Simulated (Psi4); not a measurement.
## CO₂: frequency calculation

System: CO₂.
Method: r2SCAN/3-21G, RKS (Psi4 1.11).

The geometry was optimised with r2SCAN/3-21G.

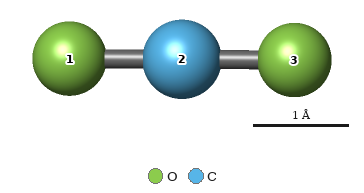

The structure as given in the input (ball-and-stick view, seen at an oblique angle; atoms are numbered from 1 in the order of the input). Bond lengths as drawn: C–O 1.19 Å.

The input (co2_ase.py):
```python
import numpy as np
from ase.calculators.psi4 import Psi4
from ase import Atoms
from ase.vibrations import Vibrations

atoms = Atoms(['O', 'C', 'O'], positions=[
    [0.382048, -1.122417, 0.090717],
    [0.000033, -0.000005, 0.000021],
    [-0.382113, 1.122408, -0.090740],
])
calc = Psi4(atoms=atoms, method='r2scan', basis='3-21G', memory='1600MB', num_threads=1, charge=0, multiplicity=1, label='calc')
atoms.calc = calc

vib = Vibrations(atoms, delta=0.005)
vib.run()
vib.summary()
```

Launch command:
```bash
python co2_ase.py
```

What the program printed:
```
gradient() will perform analytic gradient computation.

   => Loading Basis Set <=

    Name: 3-21G
    Role: ORBITAL
    Keyword: BASIS

         ---------------------------------------------------------
                                   SCF
                              RKS Reference
                        1 Threads,   1525 MiB Core
         ---------------------------------------------------------

  ==> Geometry <==

    Molecular point group: c1
    Full point group: C1

    Geometry (in Angstrom), charge = 0, multiplicity = 1:

       Center              X                  Y                   Z               Mass
    ------------   -----------------  -----------------  -----------------  -----------------
         O            0.382062632233    -1.122412363605     0.088901610137    15.994914619570
         C            0.000047632233    -0.000000363605    -0.001794389863    12.000000000000
         O           -0.382098367767     1.122412636395    -0.087555389863    15.994914619570

  Running in c1 symmetry.

  Rotational constants: A = 318420.09159  B =      0.37279  C =      0.37279 [cm^-1]
  Rotational constants: A = 9545994193.41759  B =  11175.96434  C =  11175.95125 [MHz]
  Nuclear repulsion =   56.970532059252832

  Charge       = 0
  Multiplicity = 1
  Electrons    = 22
  Nalpha       = 11
  Nbeta        = 11

  ==> Algorithm <==

  SCF Algorithm Type is DF.
  DIIS enabled.
  MOM disabled.
  Fractional occupation disabled.
  Guess Type is SAD.
  Energy threshold   = 1.00e-08
  Density threshold  = 1.00e-08
  Integral threshold = 1.00e-12

  ==> Primary Basis <==

  Basis Set: 3-21G
    Blend: 3-21G
    Number of shells: 15
    Number of basis functions: 27
    Number of Cartesian functions: 27
    Spherical Harmonics?: false
    Max angular momentum: 1

  ==> DFT Potential <==

   => LibXC <=

    Version 7.1.2

   => Composite Functional: R2SCAN <=

    r2SCAN Meta-GGA XC Functional  (0.1021/acs.jpclett.0c02405)

    Deriv               =              1
    GGA                 =           TRUE
    Meta                =           TRUE

    Exchange Hybrid     =          FALSE
    MP2 Hybrid          =          FALSE

   => Exchange Functionals <=

    1.0000   XC_MGGA_X_R2SCAN

   => Correlation Functionals <=

    1.0000   XC_MGGA_C_R2SCAN

   => LibXC Density Thresholds  <==

    XC_MGGA_C_R2SCAN:  1.00E-15
    XC_MGGA_X_R2SCAN:  1.00E-11

   => Molecular Quadrature <=

    Radial Scheme          =       TREUTLER
    Pruning Scheme         =           NONE
    Nuclear Scheme         =       TREUTLER

    Blocking Scheme        =         OCTREE
    BS radius alpha        =              1
    Pruning alpha          =              1
    Radial Points          =             75
    Spherical Points       =            302
    Total Points           =          63232
    Total Blocks           =            533
    Max Points             =            256
    Max Functions          =             26
    Weights Tolerance      =       1.00E-15

   => Loading Basis Set <=

    Name: (3-21G AUX)
    Role: JKFIT
    Keyword: DF_BASIS_SCF

  ==> Integral Setup <==

  DFHelper Memory: AOs need 0.002 GiB; user supplied 1.012 GiB.
  SCF_SUBTYPE=INCORE selected. In-core MEM_DF algorithm will be used.
  Using in-core AOs.

  ==> MemDFJK: Density-Fitted J/K Matrices <==

    J tasked:                   Yes
    K tasked:                    No
    wK tasked:                   No
    Memory [MiB]:              1036
    Algorithm:                 Core
    Schwarz Cutoff:           1E-12
    Mask sparsity (%):       0.8230
    Fitting Condition:        1E-10

   => Auxiliary Basis Set <=

  Basis Set: (3-21G AUX)
    Blend: DEF2-UNIVERSAL-JKFIT
    Number of shells: 75
    Number of basis functions: 275
    Number of Cartesian functions: 275
    Spherical Harmonics?: false
    Max angular momentum: 4

  Cached 100.0% of DFT collocation blocks in 0.105 [GiB].

  Minimum eigenvalue in the overlap matrix is 2.1901421700E-02.
  Reciprocal condition number of the overlap matrix is 7.2317759941E-03.
    Using symmetric orthogonalization.

  ==> Pre-Iterations <==

  SCF Guess: Superposition of Atomic Densities via on-the-fly atomic UHF (no occupation information).

   -------------------------
    Irrep   Nso     Nmo
   -------------------------
     A         27      27
   -------------------------
    Total      27      27
   -------------------------

  ==> Iterations <==

                           Total Energy        Delta E     RMS |[F,P]|

   @DF-RKS iter SAD:  -187.10869907016573   -1.87109e+02   0.00000e+00
   @DF-RKS iter   1:  -187.35072017088524   -2.42021e-01   1.87769e-02 DIIS/ADIIS
   @DF-RKS iter   2:  -187.12190629053930    2.28814e-01   3.42045e-02 DIIS/ADIIS
   @DF-RKS iter   3:  -187.43689626365253   -3.14990e-01   2.54166e-03 DIIS/ADIIS
   @DF-RKS iter   4:  -187.43831130777238   -1.41504e-03   2.69780e-04 DIIS/ADIIS
   @DF-RKS iter   5:  -187.43832337573906   -1.20680e-05   1.98441e-04 DIIS/ADIIS
   @DF-RKS iter   6:  -187.43833441718999   -1.10415e-05   2.91774e-05 DIIS
   @DF-RKS iter   7:  -187.43833464835433   -2.31164e-07   1.68938e-06 DIIS
   @DF-RKS iter   8:  -187.43833464914704   -7.92710e-10   2.65138e-08 DIIS
   @DF-RKS iter   9:  -187.43833464914738   -3.41061e-13   1.51275e-09 DIIS
  Energy and wave function converged.

  ==> Post-Iterations <==

   Electrons on quadrature grid:
      Ntotal   =   22.0000027221 ; deviation = 2.722e-06

    Orbital Energies [Eh]
    ---------------------

    Doubly Occupied:

       1A    -18.966002     2A    -18.964445     3A    -10.184683
       4A     -1.130873     5A     -1.096393     6A     -0.509887
       7A     -0.476053     8A     -0.476053     9A     -0.461157
      10A     -0.325130    11A     -0.325130

    Virtual:

      12A     -0.004659    13A     -0.004642    14A      0.065244
      15A      0.522757    16A      0.659900    17A      0.659900
      18A      0.832039    19A      1.007326    20A      1.368821
      21A      1.368825    22A      1.456235    23A      1.532937
      24A      1.589499    25A      1.589500    26A      2.932086
      27A      3.625661

    Final Occupation by Irrep:
              A
    DOCC [    11 ]
    NA   [    11 ]
    NB   [    11 ]

  @DF-RKS Final Energy:  -187.43833464914738

   => Energetics <=

    Nuclear Repulsion Energy =             56.9705320592528324
    One-Electron Energy =                -368.4895796081860340
    Two-Electron Energy =                 146.4128593507939513
    DFT Exchange-Correlation Energy =     -22.3321464510081320
    Empirical Dispersion Energy =           0.0000000000000000
    VV10 Nonlocal Energy =                  0.0000000000000000
    Total Energy =                       -187.4383346491473787

Computation Completed

Properties will be evaluated at   0.000000,   0.000000,   0.000000 [a0]

Properties computed using the SCF density matrix

 Multipole Moments:

 ------------------------------------------------------------------------------------
     Multipole            Electronic (a.u.)      Nuclear  (a.u.)        Total (a.u.)
 ------------------------------------------------------------------------------------

 L = 1.  Multiply by 2.5417464519 to convert [e a0] to [Debye]
 Dipole X            :         -0.0000708           -0.0000002           -0.0000710
 Dipole Y            :          0.0003571            0.0000000            0.0003571
 Dipole Z            :         -0.0019440            0.0000065           -0.0019375
 Magnitude           :                                                    0.0019714

 ------------------------------------------------------------------------------------

	total time  =          2 seconds =       0.03 minutes

         ------------------------------------------------------------
                                   SCF GRAD
         ------------------------------------------------------------

  ==> Geometry <==

    Molecular point group: c1
    Full point group: C1

    Geometry (in Angstrom), charge = 0, multiplicity = 1:

       Center              X                  Y                   Z               Mass
    ------------   -----------------  -----------------  -----------------  -----------------
         O            0.382062632233    -1.122412363605     0.088901610137    15.994914619570
         C            0.000047632233    -0.000000363605    -0.001794389863    12.000000000000
         O           -0.382098367767     1.122412636395    -0.087555389863    15.994914619570

  Nuclear repulsion =   56.970532059252832

  ==> Basis Set <==

  Basis Set: 3-21G
    Blend: 3-21G
    Number of shells: 15
    Number of basis functions: 27
    Number of Cartesian functions: 27
    Spherical Harmonics?: false
    Max angular momentum: 1

  ==> DFJKGrad: Density-Fitted SCF Gradients <==

    Gradient:                    1
    J tasked:                  Yes
    K tasked:                   No
    wK tasked:                  No
    Integrals threads:           1
    Memory [MiB]:             1144
    Schwarz Cutoff:          1E-12
    Fitting Condition:       1E-10

   => Auxiliary Basis Set <=

  Basis Set: (3-21G AUX)
    Blend: DEF2-UNIVERSAL-JKFIT
    Number of shells: 75
    Number of basis functions: 275
    Number of Cartesian functions: 275
    Spherical Harmonics?: false
    Max angular momentum: 4

  ==> DFT Potential <==

   => LibXC <=

    Version 7.1.2

   => Composite Functional: R2SCAN <=

    r2SCAN Meta-GGA XC Functional  (0.1021/acs.jpclett.0c02405)

    Deriv               =              1
    GGA                 =           TRUE
    Meta                =           TRUE

    Exchange Hybrid     =          FALSE
    MP2 Hybrid          =          FALSE

   => Exchange Functionals <=

    1.0000   XC_MGGA_X_R2SCAN

   => Correlation Functionals <=

    1.0000   XC_MGGA_C_R2SCAN

   => LibXC Density Thresholds  <==

    XC_MGGA_C_R2SCAN:  1.00E-15
    XC_MGGA_X_R2SCAN:  1.00E-11

   => Molecular Quadrature <=

    Radial Scheme          =       TREUTLER
    Pruning Scheme         =           NONE
    Nuclear Scheme         =       TREUTLER

    Blocking Scheme        =         OCTREE
    BS radius alpha        =              1
    Pruning alpha          =              1
    Radial Points          =             75
    Spherical Points       =            302
    Total Points           =          63232
    Total Blocks           =            533
    Max Points             =            256
    Max Functions          =             26
    Weights Tolerance      =       1.00E-15

  -Total Gradient:
     Atom            X                  Y                   Z
    ------   -----------------  -----------------  -----------------
       1       -0.000007765369     0.000002195330     0.000265119827
       2       -0.000151281353     0.000485390679    -0.000565232213
       3        0.000158838283    -0.000487165299     0.000302542883

	total time  =          0 seconds =       0.00 minutes
```

Standard output:
```
---------------------
  #    meV     cm^-1
---------------------
  0    0.1i      1.0i
  1    0.3       2.7
  2    0.4       2.9
  3    0.8       6.6
  4    1.0       8.4
  5   72.6     585.7
  6   72.6     585.7
  7  157.3    1269.1
  8  289.0    2330.9
---------------------
Zero-point energy: 0.297 eV
```

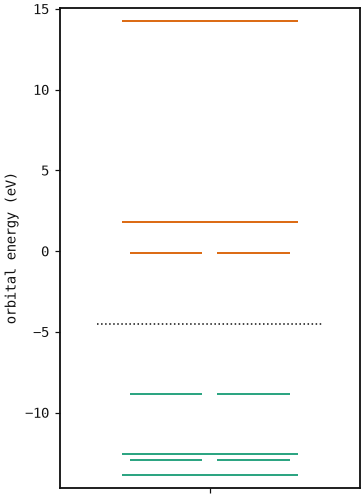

Orbital energies near the frontier; the dotted line parts filled from empty levels, and levels within 0.02 eV of each other stand side by side. Highest filled −8.85 eV, lowest empty −0.13 eV, 8.72 eV apart.

Summary:

```json
{"quantity": "outcome", "value": "converged"}
{"quantity": "total energy", "value": "−187.438336 hartree"}
{"quantity": "basis functions", "value": "27"}
{"quantity": "HOMO", "value": "−8.85 eV"}
{"quantity": "LUMO", "value": "−0.13 eV"}
{"quantity": "dipole moment", "value": "0.00 D"}
{"quantity": "hardware", "value": "1 thread of Intel Xeon (Granite Rapids), 64 GiB of memory available, shared host"}
{"quantity": "wall time", "value": "30 s"}
{"quantity": "peak memory", "value": "0.5 GiB"}
```
